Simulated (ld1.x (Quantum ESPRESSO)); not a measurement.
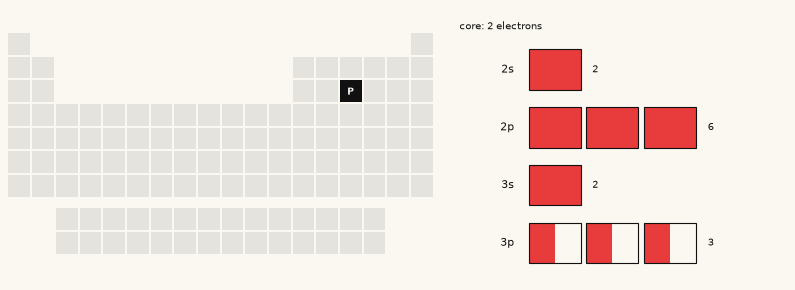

Fig. 1: Left, the place of phosphorus in the periodic table; right, the valence shells of the reference configuration: a box for each of the 2l + 1 orbitals, shaded by the share of the shell that is filled, with the electron count at the right.

Pseudopotential generation: P (part 1 of 2)

System: phosphorus (P, Z = 15), core [He], reference valence 2s2 2p6 3s2 3p3, valence charge 13.
Method: ultrasoft potential, LDA (PZ), non-relativistic, made with ld1.x (Quantum ESPRESSO) 7.5.

## The input
```
 &input
   title='P', zed=15., rel=0, dft='PZ', iswitch=3,
   config='[Ne] 3s2 3p3',
   nld=2, rlderiv=1.05, eminld=-15.0, emaxld=5.0, deld=0.04
 /
 &inputp
   pseudotype=3, tm=.true., lloc=-1, rcloc=0.65,
   nlcc=.true., new_core_ps=.true.,
   which_augfun='PSQ', rmatch_augfun_nc=.true.,
   file_pseudopw='P.UPF', file_wfcaegen='ae.wfc', file_wfcncgen='nc.wfc', file_beta='beta', file_chi='chi', file_wfcusgen='us.wfc'
 /
4
2S  1  0   2.00   0.00  0.80  0.95  0.0
3S  2  0   2.00   0.00  0.80  0.95  0.0
2P  2  1   6.00   0.00  0.70  0.80  0.0
3P  3  1   3.00   0.00  0.70  0.80  0.0
 &test
   configts(1)='2s2 2p6 3s2 3p3'
 /
```

## Input of the test run
```
 &input
   title='P', zed=15., rel=0, dft='PZ', iswitch=2,
   config='[Ne] 3s2 3p3'
 /
 &test
   file_pseudo='P.UPF', nconf=10,
   configts(1)='2s2 2p6 3s2 3p3',
   configts(2)='2s2 2p6 3s2 3p2',
   configts(3)='2s2 2p6 3s2 3p1',
   configts(4)='2s2 2p6 3s2 3p0',
   configts(5)='2s2 2p6 3s1 3p0',
   configts(6)='2s2 2p6 3s0 3p5',
   configts(7)='2s1 2p6 3s2 3p3',
   configts(8)='2s2 2p6 3s1 3p4',
   configts(9)='2s2 2p6 3s2 3p3', lsdts(9)=1,
   configts(10)='2s2 2p6 3s2 3p2', lsdts(10)=1
 /
```

Hardware: 1 CPU thread, shared host.

Command:
```bash
ld1.x < P.in > P.out
```

## Log
```
     Program LD1 v.7.5
     --------------------------- All-electron run ----------------------------

     P

     atomic number is 15.00
     dft =PZ   lsd =0 sic =0 latt =0  beta=0.20 tr2=1.0E-14
     Exchange-correlation= PZ
                           (   1   1   0   0   0   0   0)
     mesh =1147 r(mesh) = 101.18493 a.u. xmin = -7.00 dx = 0.01250
     1 Ry =  13.60569312 eV

     n l     nl                  e(Ry)          e(Ha)          e(eV)
     1 0     1S 1( 2.00)      -152.1246       -76.0623     -2069.7605
     2 0     2S 1( 2.00)       -12.6580        -6.3290      -172.2208
     2 1     2P 1( 6.00)        -9.1526        -4.5763      -124.5277
     3 0     3S 1( 2.00)        -1.0250        -0.5125       -13.9454
     3 1     3P 1( 3.00)        -0.4126        -0.2063        -5.6133

     final scf error:  6.5E-15 reached in  24 iterations

     Etot =    -679.879536 Ry,    -339.939768 Ha,   -9250.232328 eV

     Ekin =     678.346646 Ry,     339.173323 Ha,    9229.376293 eV
     Encl =   -1620.789226 Ry,    -810.394613 Ha,  -22051.960828 eV
     Eh   =     306.118694 Ry,     153.059347 Ha,    4164.957004 eV
     Exc  =     -43.555649 Ry,     -21.777825 Ha,    -592.604797 eV

     normalization and overlap integrals

     s(1S/1S) =  1.000000  <r> =   0.1043  <r2> =    0.0146  r(max) =   0.0684
     s(2S/2S) =  1.000000  <r> =   0.5240  <r2> =    0.3275  r(max) =   0.4240
     s(2P/2P) =  1.000000  <r> =   0.4868  <r2> =    0.2978  r(max) =   0.3559
     s(3S/3S) =  1.000000  <r> =   1.8992  <r2> =    4.2091  r(max) =   1.5753
     s(3P/3P) =  1.000000  <r> =   2.3722  <r2> =    6.7867  r(max) =   1.8302

     ------------------------ End of All-electron run ------------------------

     --------------------- Generating US pseudopotential ---------------------

      Generating local potential from pseudized AE potential:
      Matching radius rcloc =   0.6500

      Local pseudo, rcloc= 0.649 Estimated cut-off energy=    56.41 Ry

      Computing core charge for nlcc:

       r > 0.14 : true rho core
      Core charge pseudized with two Bessel functions
      Integrated core pseudo-charge :   1.65
      Wfc-us  2S rcutus= 0.944  Estimated cut-off energy=    60.17 Ry
      Wfc-us  3S rcutus= 0.944  Estimated cut-off energy=   126.79 Ry
      Wfc-us  2P rcutus= 0.792  Estimated cut-off energy=   130.37 Ry
      Wfc-us  3P rcutus= 0.792  Estimated cut-off energy=   246.18 Ry

     Q pseudized with Bessel functions
     Expected ecutrho=     617.9224 due to l1=  1   l2=  1

     ------------------- End of pseudopotential generation -------------------

     --------------------------- All-electron run ----------------------------

     P

     atomic number is 15.00
     dft =PZ   lsd =0 sic =0 latt =0  beta=0.20 tr2=1.0E-14
     Exchange-correlation= PZ
                           (   1   1   0   0   0   0   0)
     mesh =1147 r(mesh) = 101.18493 a.u. xmin = -7.00 dx = 0.01250
     1 Ry =  13.60569312 eV

     n l     nl                  e(Ry)          e(Ha)          e(eV)
     1 0     1S 1( 2.00)      -152.1246       -76.0623     -2069.7605
     2 0     2S 1( 2.00)       -12.6580        -6.3290      -172.2208
     2 1     2P 1( 6.00)        -9.1526        -4.5763      -124.5277
     3 0     3S 1( 2.00)        -1.0250        -0.5125       -13.9454
     3 1     3P 1( 3.00)        -0.4126        -0.2063        -5.6133

     final scf error:  6.5E-15 reached in  24 iterations

     Etot =    -679.879536 Ry,    -339.939768 Ha,   -9250.232328 eV

     Ekin =     678.346646 Ry,     339.173323 Ha,    9229.376293 eV
     Encl =   -1620.789226 Ry,    -810.394613 Ha,  -22051.960828 eV
     Eh   =     306.118694 Ry,     153.059347 Ha,    4164.957004 eV
     Exc  =     -43.555649 Ry,     -21.777825 Ha,    -592.604797 eV

     normalization and overlap integrals

     s(1S/1S) =  1.000000  <r> =   0.1043  <r2> =    0.0146  r(max) =   0.0684
     s(2S/2S) =  1.000000  <r> =   0.5240  <r2> =    0.3275  r(max) =   0.4240
     s(2P/2P) =  1.000000  <r> =   0.4868  <r2> =    0.2978  r(max) =   0.3559
     s(3S/3S) =  1.000000  <r> =   1.8992  <r2> =    4.2091  r(max) =   1.5753
     s(3P/3P) =  1.000000  <r> =   2.3722  <r2> =    6.7867  r(max) =   1.8302

     ------------------------ End of All-electron run ------------------------

     Computing logarithmic derivative in   1.04940
     Computing logarithmic derivative in   1.04940
     Computing the partial wave expansion
     R is outside the sphere for l=    0 j= 0.00
     R is outside the sphere for l=    0 j= 0.00
     R is outside the sphere for l=    1 j= 0.00
     R is outside the sphere for l=    1 j= 0.00

     ---------------------- Testing the pseudopotential ----------------------

     P

     atomic number is 15.00   valence charge is 13.00
     dft =PZ   lsd =0 sic =0 latt =0  beta=0.20 tr2=1.0E-14
     mesh =1147 r(mesh) = 101.18493 xmin = -7.00 dx = 0.01250

     n l     nl             e AE (Ry)        e PS (Ry)    De AE-PS (Ry)
     1 0     2S   1( 2.00)      -12.65800      -12.65799       -0.00000
     2 1     2P   1( 6.00)       -9.15262       -9.15262       -0.00000
     2 0     3S   1( 2.00)       -1.02496       -1.02496       -0.00000
     3 1     3P   1( 3.00)       -0.41257       -0.41257       -0.00000

     eps = 4.4E-18  iter =  3

     Etot =    -679.879536 Ry,    -339.939768 Ha,   -9250.232328 eV
     Etotps =  -267.323978 Ry,    -133.661989 Ha,   -3637.128004 eV

     Ekin =      99.075925 Ry,      49.537963 Ha,    1347.996634 eV
     Encl =    -546.974553 Ry,    -273.487276 Ha,   -7441.967912 eV
     Ehrt =     180.252694 Ry,      90.126347 Ha,    2452.462838 eV
     Ecxc =     -39.944925 Ry,     -19.972463 Ha,    -543.478392 eV
     (Ecc =     -10.865869 Ry,      -5.432934 Ha,    -147.837673 eV)
     Epseu=      40.266881 Ry,      20.133441 Ha,     547.858828 eV

     ---------------------- End of pseudopotential test ----------------------
```

## Output of the test run (extracts)
```
     ---------------------- Testing the pseudopotential ----------------------

     P

     atomic number is 15.00   valence charge is 13.00
     dft =PZ   lsd =0 sic =0 latt =0  beta=0.20 tr2=1.0E-14
     mesh =1147 r(mesh) = 101.18493 xmin = -7.00 dx = 0.01250

     n l     nl             e AE (Ry)        e PS (Ry)    De AE-PS (Ry)
     1 0     2S   1( 2.00)      -12.65800      -12.65799       -0.00000
     2 1     2P   1( 6.00)       -9.15262       -9.15262       -0.00000
     2 0     3S   1( 2.00)       -1.02496       -1.02496       -0.00000
     3 1     3P   1( 3.00)       -0.41257       -0.41257       -0.00000

     eps = 4.5E-18  iter =  3

     Etot =    -679.879536 Ry,    -339.939768 Ha,   -9250.232328 eV
     Etotps =  -267.323978 Ry,    -133.661989 Ha,   -3637.128004 eV

     Ekin =      99.075925 Ry,      49.537963 Ha,    1347.996634 eV
     Encl =    -546.974553 Ry,    -273.487276 Ha,   -7441.967912 eV
     Ehrt =     180.252694 Ry,      90.126347 Ha,    2452.462838 eV
     Ecxc =     -39.944925 Ry,     -19.972463 Ha,    -543.478392 eV
     (Ecc =     -10.865869 Ry,      -5.432934 Ha,    -147.837673 eV)
     Epseu=      40.266881 Ry,      20.133441 Ha,     547.858828 eV

     ---------------------- End of pseudopotential test ----------------------

     ---------------------- Testing the pseudopotential ----------------------

     P

     atomic number is 15.00   valence charge is 13.00
     dft =PZ   lsd =0 sic =0 latt =0  beta=0.20 tr2=1.0E-14
     mesh =1147 r(mesh) = 101.18493 xmin = -7.00 dx = 0.01250

     n l     nl             e AE (Ry)        e PS (Ry)    De AE-PS (Ry)
     1 0     2S   1( 2.00)      -13.43878      -13.43705       -0.00173
     2 1     2P   1( 6.00)       -9.93511       -9.93173       -0.00338
     2 0     3S   1( 2.00)       -1.70830       -1.70822       -0.00007
     3 1     3P   1( 2.00)       -1.05237       -1.05229       -0.00008

     eps = 9.9E-15  iter =  6

     Etot =    -679.156830 Ry,    -339.578415 Ha,   -9240.399413 eV
     Etotps =  -266.601297 Ry,    -133.300648 Ha,   -3627.295430 eV
     dEtot_ae =       0.722706 Ry
     dEtot_ps =       0.722681 Ry,   Delta E=       0.000025 Ry

     Ekin =      98.282618 Ry,      49.141309 Ha,    1337.203137 eV
     Encl =    -536.780536 Ry,    -268.390268 Ha,   -7303.271247 eV
     Ehrt =     170.893557 Ry,      85.446779 Ha,    2325.125298 eV
     Ecxc =     -39.396880 Ry,     -19.698440 Ha,    -536.021861 eV
     (Ecc =     -10.865869 Ry,      -5.432934 Ha,    -147.837673 eV)
     Epseu=      40.399944 Ry,      20.199972 Ha,     549.669243 eV

     ---------------------- End of pseudopotential test ----------------------

     ---------------------- Testing the pseudopotential ----------------------

     P

     atomic number is 15.00   valence charge is 13.00
     dft =PZ   lsd =0 sic =0 latt =0  beta=0.20 tr2=1.0E-14
     mesh =1147 r(mesh) = 101.18493 xmin = -7.00 dx = 0.01250

     n l     nl             e AE (Ry)        e PS (Ry)    De AE-PS (Ry)
     1 0     2S   1( 2.00)      -14.38658      -14.38176       -0.00483
     2 1     2P   1( 6.00)      -10.88633      -10.87694       -0.00939  !
     2 0     3S   1( 2.00)       -2.49318       -2.49285       -0.00033
     3 1     3P   1( 1.00)       -1.79382       -1.79343       -0.00039

     eps = 1.2E-15  iter =  7

     Etot =    -677.741116 Ry,    -338.870558 Ha,   -9221.137637 eV
     Etotps =  -265.185786 Ry,    -132.592893 Ha,   -3608.036431 eV
     dEtot_ae =       2.138420 Ry
     dEtot_ps =       2.138191 Ry,   Delta E=       0.000229 Ry

     Ekin =      96.457546 Ry,      48.228773 Ha,    1312.371770 eV
     Encl =    -524.346768 Ry,    -262.173384 Ha,   -7134.101211 eV
     Ehrt =     160.456324 Ry,      80.228162 Ha,    2183.119502 eV
     Ecxc =     -38.752791 Ry,     -19.376396 Ha,    -527.258583 eV
     (Ecc =     -10.865869 Ry,      -5.432934 Ha,    -147.837673 eV)
     Epseu=      40.999902 Ry,      20.499951 Ha,     557.832091 eV

     ---------------------- End of pseudopotential test ----------------------

     ---------------------- Testing the pseudopotential ----------------------

     P

     atomic number is 15.00   valence charge is 13.00
     dft =PZ   lsd =0 sic =0 latt =0  beta=0.20 tr2=1.0E-14
     mesh =1147 r(mesh) = 101.18493 xmin = -7.00 dx = 0.01250

     n l     nl             e AE (Ry)        e PS (Ry)    De AE-PS (Ry)
     1 0     2S   1( 2.00)      -15.47948      -15.46949       -0.00999  !
     2 1     2P   1( 6.00)      -11.98463      -11.96553       -0.01910  !
     2 0     3S   1( 2.00)       -3.35424       -3.35328       -0.00096
     3 1     3P   1( 0.00)       -2.61336       -2.61223       -0.00114

     eps = 5.3E-16  iter =  7

     Etot =    -675.543139 Ry,    -337.771570 Ha,   -9191.232644 eV
     Etotps =  -262.988527 Ry,    -131.494264 Ha,   -3578.141196 eV
     dEtot_ae =       4.336397 Ry
     dEtot_ps =       4.335450 Ry,   Delta E=       0.000946 Ry

     Ekin =      93.309433 Ry,      46.654717 Ha,    1269.539515 eV
     Encl =    -509.955776 Ry,    -254.977888 Ha,   -6938.301799 eV
     Ehrt =     149.401223 Ry,      74.700611 Ha,    2032.707192 eV
     Ecxc =     -38.055044 Ry,     -19.027522 Ha,    -517.765251 eV
     (Ecc =     -10.865869 Ry,      -5.432934 Ha,    -147.837673 eV)
     Epseu=      42.311637 Ry,      21.155818 Ha,     575.679146 eV

     ---------------------- End of pseudopotential test ----------------------

     ---------------------- Testing the pseudopotential ----------------------

     P

     atomic number is 15.00   valence charge is 13.00
     dft =PZ   lsd =0 sic =0 latt =0  beta=0.20 tr2=1.0E-14
     mesh =1147 r(mesh) = 101.18493 xmin = -7.00 dx = 0.01250

     n l     nl             e AE (Ry)        e PS (Ry)    De AE-PS (Ry)
     1 0     2S   1( 2.00)      -16.77691      -16.77418       -0.00273
     2 1     2P   1( 6.00)      -13.28705      -13.27904       -0.00801  !
     2 0     3S   1( 1.00)       -4.30224       -4.30194       -0.00029
     3 1     3P   1( 0.00)       -3.52188       -3.51967       -0.00221

     eps = 4.0E-16  iter =  7

     Etot =    -671.716513 Ry,    -335.858257 Ha,   -9139.168748 eV
     Etotps =  -259.162574 Ry,    -129.581287 Ha,   -3526.086446 eV
     dEtot_ae =       8.163023 Ry
     dEtot_ps =       8.161404 Ry,   Delta E=       0.001619 Ry

     Ekin =      87.653491 Ry,      43.826746 Ha,    1192.586506 eV
     Encl =    -492.424646 Ry,    -246.212323 Ha,   -6699.778619 eV
     Ehrt =     137.242873 Ry,      68.621437 Ha,    1867.284418 eV
     Ecxc =     -37.220605 Ry,     -18.610302 Ha,    -506.412128 eV
     (Ecc =     -10.865869 Ry,      -5.432934 Ha,    -147.837673 eV)
     Epseu=      45.586312 Ry,      22.793156 Ha,     620.233377 eV

     ---------------------- End of pseudopotential test ----------------------

     ---------------------- Testing the pseudopotential ----------------------

     P

     atomic number is 15.00   valence charge is 13.00
     dft =PZ   lsd =0 sic =0 latt =0  beta=0.20 tr2=1.0E-14
     mesh =1147 r(mesh) = 101.18493 xmin = -7.00 dx = 0.01250

     n l     nl             e AE (Ry)        e PS (Ry)    De AE-PS (Ry)
     1 0     2S   1( 2.00)      -12.86570      -12.88602        0.02032  !
     2 1     2P   1( 6.00)       -9.35768       -9.39108        0.03341  !
     2 0     3S   1( 0.00)       -1.12283       -1.12440        0.00157
     3 1     3P   1( 5.00)       -0.48985       -0.49001        0.00016

     eps = 3.6E-15  iter = 16

     Etot =    -678.633411 Ry,    -339.316706 Ha,   -9233.277937 eV
     Etotps =  -266.076525 Ry,    -133.038262 Ha,   -3620.155542 eV
     dEtot_ae =       1.246125 Ry
     dEtot_ps =       1.247453 Ry,   Delta E=      -0.001328 Ry

     Ekin =      97.324115 Ry,      48.662057 Ha,    1324.162037 eV
     Encl =    -543.665877 Ry,    -271.832939 Ha,   -7396.951086 eV
     Ehrt =     177.911083 Ry,      88.955542 Ha,    2420.603602 eV
     Ecxc =     -39.706595 Ry,     -19.853298 Ha,    -540.235750 eV
     (Ecc =     -10.865869 Ry,      -5.432934 Ha,    -147.837673 eV)
     Epseu=      42.060750 Ry,      21.030375 Ha,     572.265654 eV

     ---------------------- End of pseudopotential test ----------------------

     ---------------------- Testing the pseudopotential ----------------------

     P

     atomic number is 15.00   valence charge is 13.00
     dft =PZ   lsd =0 sic =0 latt =0  beta=0.20 tr2=1.0E-14
     mesh =1147 r(mesh) = 101.18493 xmin = -7.00 dx = 0.01250

     n l     nl             e AE (Ry)        e PS (Ry)    De AE-PS (Ry)
     1 0     2S   1( 1.00)      -14.84048      -14.96390        0.12342  !
     2 1     2P   1( 6.00)      -11.40888      -11.56913        0.16025  !
     2 0     3S   1( 2.00)       -1.93413       -1.94708        0.01295  !
     3 1     3P   1( 3.00)       -1.22344       -1.22029       -0.00315

     eps = 4.5E-15  iter = 10

     Etot =    -666.151270 Ry,    -333.075635 Ha,   -9063.449751 eV
     Etotps =  -253.541066 Ry,    -126.770533 Ha,   -3449.601937 eV
     dEtot_ae =      13.728266 Ry
     dEtot_ps =      13.782912 Ry,   Delta E=      -0.054645 Ry

     Ekin =     111.457823 Ry,      55.728912 Ha,    1516.460942 eV
     Encl =    -510.134245 Ry,    -255.067122 Ha,   -6940.729983 eV
     Ehrt =     157.391964 Ry,      78.695982 Ha,    2141.426759 eV
     Ecxc =     -37.585918 Ry,     -18.792959 Ha,    -511.382472 eV
     (Ecc =     -10.865869 Ry,      -5.432934 Ha,    -147.837673 eV)
     Epseu=      25.329310 Ry,      12.664655 Ha,     344.622816 eV

     ---------------------- End of pseudopotential test ----------------------

     ---------------------- Testing the pseudopotential ----------------------

     P

     atomic number is 15.00   valence charge is 13.00
     dft =PZ   lsd =0 sic =0 latt =0  beta=0.20 tr2=1.0E-14
     mesh =1147 r(mesh) = 101.18493 xmin = -7.00 dx = 0.01250

     n l     nl             e AE (Ry)        e PS (Ry)    De AE-PS (Ry)
     1 0     2S   1( 2.00)      -12.76521      -12.77466        0.00944  !
     2 1     2P   1( 6.00)       -9.25859       -9.27432        0.01573  !
     2 0     3S   1( 1.00)       -1.07608       -1.07676        0.00067
     3 1     3P   1( 4.00)       -0.45283       -0.45286        0.00003

     eps = 4.9E-15  iter = 13

     Etot =    -679.261607 Ry,    -339.630804 Ha,   -9241.824978 eV
     Etotps =  -266.705737 Ry,    -133.352869 Ha,   -3628.716412 eV
     dEtot_ae =       0.617929 Ry
     dEtot_ps =       0.618241 Ry,   Delta E=      -0.000312 Ry

     Ekin =      98.222309 Ry,      49.111155 Ha,    1336.382598 eV
     Encl =    -545.290022 Ry,    -272.645011 Ha,   -7419.048708 eV
     Ehrt =     179.046415 Ry,      89.523208 Ha,    2436.050580 eV
     Ecxc =     -39.823033 Ry,     -19.911516 Ha,    -541.819965 eV
     (Ecc =     -10.865869 Ry,      -5.432934 Ha,    -147.837673 eV)
     Epseu=      41.138594 Ry,      20.569297 Ha,     559.719082 eV

     ---------------------- End of pseudopotential test ----------------------

     ---------------------- Testing the pseudopotential ----------------------

     P

     atomic number is 15.00   valence charge is 13.00
     dft =PZ   lsd =1 sic =0 latt =0  beta=0.20 tr2=1.0E-14
     mesh =1147 r(mesh) = 101.18493 xmin = -7.00 dx = 0.01250

     n l     nl             e AE (Ry)        e PS (Ry)    De AE-PS (Ry)
     1 0     2S   1( 1.00)      -12.63973      -12.64209        0.00236
     2 1     2P   1( 3.00)       -9.13742       -9.13662       -0.00080
     2 0     3S   1( 1.00)       -1.07755       -1.07746       -0.00009
     3 1     3P   1( 3.00)       -0.46019       -0.46022        0.00003
     1 0     2S   2( 1.00)      -12.61156      -12.60867       -0.00289
     2 1     2P   2( 3.00)       -9.10220       -9.10271        0.00051
     2 0     3S   2( 1.00)       -0.90644       -0.90635       -0.00009
     3 1     3P   2( 0.00)       -0.30755       -0.30744       -0.00011

     eps = 9.6E-15  iter = 10

     Etot =    -679.990518 Ry,    -339.995259 Ha,   -9251.742310 eV
     Etotps =  -267.435069 Ry,    -133.717534 Ha,   -3638.639479 eV
     dEtot_ae =      -0.110982 Ry
     dEtot_ps =      -0.111091 Ry,   Delta E=       0.000110 Ry

     Ekin =      99.224768 Ry,      49.612384 Ha,    1350.021740 eV
     Encl =    -547.417466 Ry,    -273.708733 Ha,   -7447.994054 eV
     Ehrt =     180.607780 Ry,      90.303890 Ha,    2457.294029 eV
     Ecxc =     -40.088570 Ry,     -20.044285 Ha,    -545.432776 eV
     (Ecc =     -10.865869 Ry,      -5.432934 Ha,    -147.837673 eV)
     Epseu=      40.238419 Ry,      20.119210 Ha,     547.471583 eV
```

(Continued in part 2.) Outcome of the run: generated, but the overlap operator is not positive, so unusable.

Time and hardware: the calculation behind this took 2.1 s of wall time on one thread (processor not recorded).
